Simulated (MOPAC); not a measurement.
# C3H7FSn (SMILES C=C[CH2][SnH2][F]) at PM6

Aim: the adiabatic ionisation energy of C3H7FSn at PM6, from 2 runs. 

Program for the calculation: MOPAC 23.2.5.

2 further runs of the same task are left out: 2 set aside as unsound or not needed.

**1. Starting point**

The species is C3H7FSn (12 atoms), meant as a singlet with charge 0. SMILES: `C=C[CH2][SnH2][F]`. All atoms were displaced at random from a relaxed shape. The run starts from this shape.

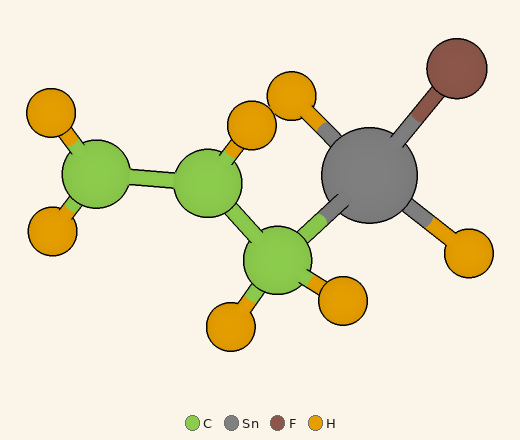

Viewed from a chosen angle; carbon green, tin grey, fluorine brown, hydrogen amber.

**2. A structure relaxation at PM6**

mol.mop reads:

```
GRADIENTS EF CHARGE=0 BONDS DISP CYCLES=300 GNORM=0.01 PM6 AUX(PRECISION=6) T=10M THREADS=1
job C3H7FSn

C -1.434810 1 -1.548486 1 0.367440 1
C -0.438125 1 -0.739415 1 0.771343 1
C 0.771034 1 -0.430085 1 0.012028 1
Sn 0.707227 1 1.554127 1 -0.793483 1
F 0.532524 1 2.648868 1 0.804784 1
H -1.318867 1 -2.073846 1 -0.563701 1
H -2.314499 1 -1.696106 1 0.968956 1
H -0.555667 1 -0.216399 1 1.726561 1
H 1.691328 1 -0.454564 1 0.677442 1
H 0.950636 1 -1.113976 1 -0.811638 1
H -0.669600 1 1.887302 1 -1.650406 1
H 2.165530 1 2.113926 1 -1.495809 1
```

Run with:

```console
$ mopac mol.mop
```

mol.out:

```text
MOPAC v23.2.5
PM6 CALCULATION RESULTS
[...]
 *  GNORM      - EXIT WHEN GRADIENT NORM DROPS BELOW 0.010
[...]
           Empirical Formula: C3 H7 Sn F  =    12 atoms
      MOLECULAR POINT GROUP   :   C1
[...]
 CYCLE:     1 TIME:   0.004 TIME LEFT: 10.00M  GRAD.:    75.813 HEAT: -26.52931
[...]
 CYCLE:   144 TIME:   0.004 TIME LEFT:  9.99M  GRAD.:     0.025 HEAT: -30.88390
[...]
     SCF FIELD WAS ACHIEVED
[...]
                              SUM =        -30.88390 KCAL/MOL = FINAL HEAT OF FORMATION
          TOTAL ENERGY            =      -1007.16670 EV
          ELECTRONIC ENERGY       =      -2959.32581 EV
          CORE-CORE REPULSION     =       1952.15911 EV
          COSMO AREA              =        142.83 SQUARE ANGSTROMS
          COSMO VOLUME            =        137.19 CUBIC ANGSTROMS
          GRADIENT NORM           =          0.02452          =       0.00708 PER ATOM
          IONIZATION POTENTIAL    =          9.629965 EV
          HOMO LUMO ENERGIES (EV) =         -9.630  0.586
          NO. OF FILLED LEVELS    =         15
          MOLECULAR WEIGHT        =        180.7767         POINT GROUP:  C1
[...]
                             CARTESIAN COORDINATES
   1    C       -1.132857311    -1.794081986    -0.151073518
   2    C       -0.672520534    -0.871993432     0.697415051
   3    C        0.641287481    -0.209792471     0.574834478
   4   Sn        0.398600419     1.577685045    -0.632067505
   5    F        1.698696108     2.821151884     0.253458341
   6    H       -0.578548553    -2.161913229    -0.999679738
   7    H       -2.097891621    -2.264454020    -0.045542812
   8    H       -1.274491399    -0.548668295     1.552428248
   9    H        1.053967417     0.098248197     1.546730001
  10    H        1.404204288    -0.846596156     0.108520343
  11    H       -1.091008969     2.325223073    -0.385807713
  12    H        1.033387113     1.385885641    -2.180940250
[...]
              NET ATOMIC CHARGES AND DIPOLE CONTRIBUTIONS
  ATOM NO.   TYPE          CHARGE      No. of ELECS.   s-Pop       p-Pop
    1          C          -0.434235        4.4342     1.11669     3.31754
    2          C          -0.005172        4.0052     1.09950     2.90567
    3          C          -0.619714        4.6197     1.11184     3.50787
    4         Sn           0.939536        3.0605     1.23282     1.82764
    5          F          -0.561822        7.5618     1.97930     5.58252
    6          H           0.153878        0.8461     0.84612
    7          H           0.154909        0.8451     0.84509
    8          H           0.124369        0.8756     0.87563
    9          H           0.180720        0.8193     0.81928
   10          H           0.174310        0.8257     0.82569
   11          H          -0.051953        1.0520     1.05195
   12          H          -0.054827        1.0548     1.05483
 DIPOLE           X         Y         Z       TOTAL
 POINT-CHG.    -2.974    -1.284    -2.691     4.211
 HYBRID         0.647    -0.100     0.656     0.927
 SUM           -2.327    -1.384    -2.035     3.387
[...]
 * JOB ENDED NORMALLY *
[...]
```

Wall time 0.46 s (1 thread of Arm Neoverse N1, shared host).

The path in brief:

| step | energy from the first frame kept (eV) | largest force (eV/Å) |
| --- | --- | --- |
| 0 | 0.0000 | 1.5851 |
| 6 | -0.1322 | 0.8699 |
| 12 | -0.1509 | 0.0708 |
| 18 | -0.1527 | 0.0931 |
| 24 | -0.1555 | 0.1258 |
| 30 | -0.1611 | 0.0828 |
| 36 | -0.1634 | 0.0300 |
| 42 | -0.1639 | 0.0153 |
| 48 | -0.1658 | 0.0501 |
| 54 | -0.1717 | 0.2105 |
| 60 | -0.1777 | 0.1222 |
| 66 | -0.1816 | 0.1194 |
| 72 | -0.1846 | 0.0384 |
| 78 | -0.1858 | 0.0239 |
| 84 | -0.1871 | 0.0582 |
| 90 | -0.1881 | 0.0172 |
| 96 | -0.1886 | 0.0109 |
| 102 | -0.1887 | 0.0049 |
| 108 | -0.1887 | 0.0009 |
| 114 | -0.1884 | 0.0648 |
| 120 | -0.1888 | 0.0068 |
| 126 | -0.1888 | 0.0010 |
| 132 | -0.1888 | 0.0006 |
| 138 | -0.1888 | 0.0006 |
| 143 | -0.1888 | 0.0005 |

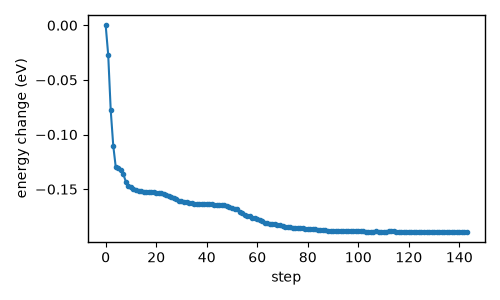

Energy along the run.

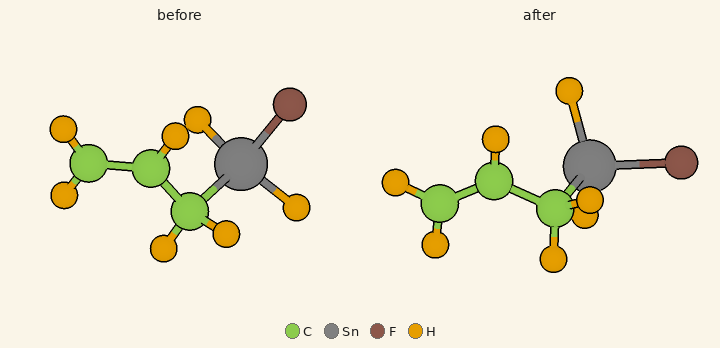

Before and after, at one scale.

After the run. Bond lengths: C1–C2 1.335 Å, C2–C3 1.476 Å, C3–Sn4 2.170 Å, Sn4–F5 2.005 Å, C1–H6 1.078 Å, C1–H7 1.079 Å, C2–H8 1.095 Å, C3–H9 1.100 Å, C3–H10 1.098 Å, Sn4–H11 1.685 Å, Sn4–H12 1.685 Å. Some angles: C1–C2–C3 124.3°, C2–C3–Sn4 108.4°, C3–Sn4–F5 101.1°, C1–C2–H8 120.7°, C3–C2–H8 114.9°, C2–C1–H6 124.0°, C2–C1–H7 123.2°, C2–C3–H9 112.7°, C2–C3–H10 113.2°, Sn4–C3–H9 107.6°.

**3. The doublet cation: a structure relaxation at PM6**

mol.mop reads:

```
CYCLES=300 UHF GNORM=0.05 DISP DOUBLET CHARGE=1 PM6 AUX(PRECISION=9) THREADS=1
C3H7FSn charge 1

C     -1.132857 +1    -1.794082 +1    -0.151074 +1
C     -0.672521 +1    -0.871993 +1     0.697415 +1
C      0.641287 +1    -0.209792 +1     0.574834 +1
Sn     0.398600 +1     1.577685 +1    -0.632068 +1
F      1.698696 +1     2.821152 +1     0.253458 +1
H     -0.578549 +1    -2.161913 +1    -0.999680 +1
H     -2.097892 +1    -2.264454 +1    -0.045543 +1
H     -1.274491 +1    -0.548668 +1     1.552428 +1
H      1.053967 +1     0.098248 +1     1.546730 +1
H      1.404204 +1    -0.846596 +1     0.108520 +1
H     -1.091009 +1     2.325223 +1    -0.385808 +1
H      1.033387 +1     1.385886 +1    -2.180940 +1
```

Run with:

```console
$ mopac mol.mop
```

mol.out:

```text
MOPAC v23.2.5
PM6 CALCULATION RESULTS
[...]
 *  GNORM      - EXIT WHEN GRADIENT NORM DROPS BELOW 0.050
[...]
           Empirical Formula: C3 H7 Sn F  =    12 atoms
      MOLECULAR POINT GROUP   :   C1
[...]
 CYCLE:     1 TIME:   0.012 TIME LEFT:  2.00D  GRAD.:   198.039 HEAT:  180.3969
[...]
 CYCLE:   186 TIME:   0.004 TIME LEFT:  2.00D  GRAD.:     0.044 HEAT:  159.5644
[...]
     SCF FIELD WAS ACHIEVED
[...]
                              SUM =        159.56445 KCAL/MOL = FINAL HEAT OF FORMATION
          TOTAL ENERGY            =       -998.90808 EV
          ELECTRONIC ENERGY       =      -3061.42076 EV
          CORE-CORE REPULSION     =       2062.51268 EV
          COSMO AREA              =        141.23 SQUARE ANGSTROMS
          COSMO VOLUME            =        138.37 CUBIC ANGSTROMS
          GRADIENT NORM           =          0.04436          =       0.01281 PER ATOM
          IONIZATION POTENTIAL    =         14.619675 EV
          ALPHA SOMO LUMO (EV)    =        -14.620 -4.996
          BETA  SOMO LUMO (EV)    =        -16.375 -6.856
          NO. OF ALPHA ELECTRONS  =         15
          NO. OF BETA  ELECTRONS  =         14
          MOLECULAR WEIGHT        =        180.7767         POINT GROUP:  C1
[...]
                             CARTESIAN COORDINATES
   1    C       -1.304452560    -0.911302281     0.925656824
   2    C        0.094575517    -0.770959330     0.832167775
   3    C        0.777000125    -0.704693952    -0.376026712
   4   Sn        0.861913654     1.656597258    -0.749722053
   5    F       -0.791157170     1.952444668     0.287978535
   6    H       -1.965883185    -0.883612121     0.066650400
   7    H       -1.804439780    -1.060144656     1.879347611
   8    H        0.667406267    -0.714756324     1.777034313
   9    H        1.851880854    -0.930312901    -0.399340887
  10    H        0.284519730    -1.040362752    -1.299025677
  11    H        0.498283464     1.719532222    -2.389813521
  12    H        2.175838887     2.124867435     0.188037454
[...]
              NET ATOMIC CHARGES AND DIPOLE CONTRIBUTIONS
  ATOM NO.   TYPE          CHARGE      No. of ELECS.   s-Pop       p-Pop
    1          C          -0.164202        4.1642     1.17003     2.99417
    2          C           0.121211        3.8788     1.12746     2.75133
    3          C          -0.620155        4.6202     1.13548     3.48467
    4         Sn           1.194355        2.8056     1.24287     1.56278
    5          F          -0.511866        7.5119     1.97823     5.53363
    6          H           0.183659        0.8163     0.81634
    7          H           0.191117        0.8089     0.80888
    8          H           0.169964        0.8300     0.83004
    9          H           0.214262        0.7857     0.78574
   10          H           0.215899        0.7841     0.78410
   11          H           0.005578        0.9944     0.99442
   12          H           0.000179        0.9998     0.99982
 DIPOLE           X         Y         Z       TOTAL
 POINT-CHG.     2.803    -2.679    -0.939     3.990
 HYBRID        -0.682    -0.570     0.454     0.998
 SUM            2.121    -3.249    -0.485     3.911
[...]
                    (S**2)  =    0.784705
[...]
 * JOB ENDED NORMALLY *
[...]
```

Run time: 0.81 s. Hardware: 1 thread of Arm Neoverse N1, shared host.

The path in brief:

```
step  energy from the first frame kept (eV)  largest force (eV/Å)
   0                                 0.0000                5.7375
   8                                -0.7364                0.5440
  16                                -0.7615                0.0468
  24                                -0.7642                0.0150
  32                                -0.7648                0.0154
  40                                -0.7652                0.0100
  48                                -0.7653                0.0093
  56                                -0.7655                0.0069
  64                                -0.7657                0.0100
  72                                -0.7683                0.1279
  80                                -0.7774                0.0482
  88                                -0.7887                0.0556
  96                                -0.8128                0.1669
 104                                -0.8297                0.0849
 112                                -0.8531                0.1089
 120                                -0.8720                0.1769
 128                                -0.8855                0.0950
 136                                -0.8954                0.0592
 144                                -0.9012                0.1079
 152                                -0.9032                0.0257
 160                                -0.9033                0.0060
 168                                -0.9033                0.0047
 176                                -0.9034                0.0153
 184                                -0.9034                0.0015
 185                                -0.9034                0.0010
```

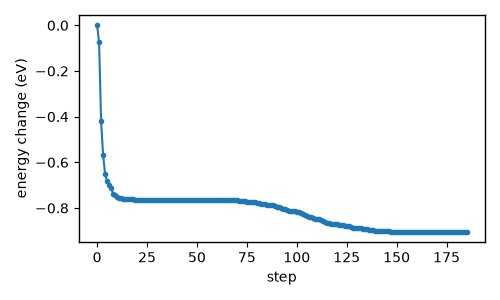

Energy along the run.

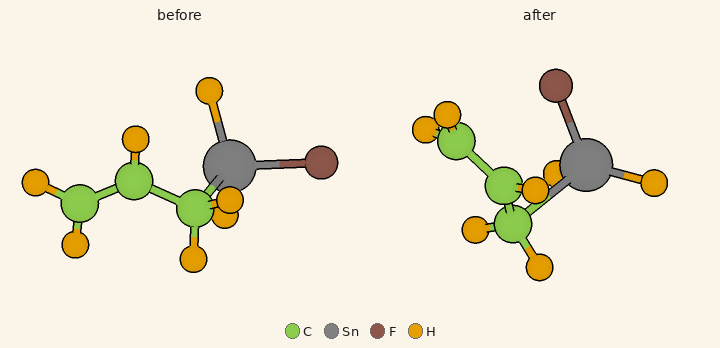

Before and after, at one scale.

After the run. Bond lengths: C1–C2 1.409 Å, C2–C3 1.389 Å, C3–Sn4 2.392 Å, Sn4–F5 1.974 Å, C1–H6 1.085 Å, C1–H7 1.087 Å, C2–H8 1.106 Å, C3–H9 1.099 Å, C3–H10 1.099 Å, Sn4–H11 1.681 Å, Sn4–H12 1.681 Å. Some angles: C1–C2–C3 123.4°, C2–C3–Sn4 101.6°, C3–Sn4–F5 92.1°, C1–C2–H8 117.5°, C3–C2–H8 119.1°, C2–C1–H6 123.4°, C2–C1–H7 121.9°, C2–C3–H9 119.3°, C2–C3–H10 119.7°, Sn4–C3–H9 99.5°.

**4. What came out**

At PM6:

```
                                                               quantity           value
                                    run 1, PM6: total energy at the end    -37.01269 Eh
                                              run 1, PM6: dipole moment          3.39 D
                                                run 1, PM6: HOMO energy        -9.63 eV
                                                run 1, PM6: LUMO energy         0.59 eV
                                              run 1, PM6: HOMO–LUMO gap        10.22 eV
                                          run 1, PM6: heat of formation  -30.9 kcal/mol
                                doublet cation: total energy at the end    -36.70919 Eh
                             doublet cation: HOMO energy (over α and β)       -14.62 eV
                             doublet cation: LUMO energy (over α and β)        -6.86 eV
                                      doublet cation: heat of formation  159.6 kcal/mol
                                                   doublet cation: ⟨S²⟩           0.785
adiabatic ionisation energy (to the doublet cation, no zero-point term)        8.259 eV
```

In words: The adiabatic ionisation energy (to the doublet cation, no zero-point term) is 8.26 eV (190 kcal/mol). The optimisation (run 1, PM6) took 143 steps and changed the energy by -0.189 eV. The optimisation (doublet cation) took 185 steps and changed the energy by -0.903 eV.
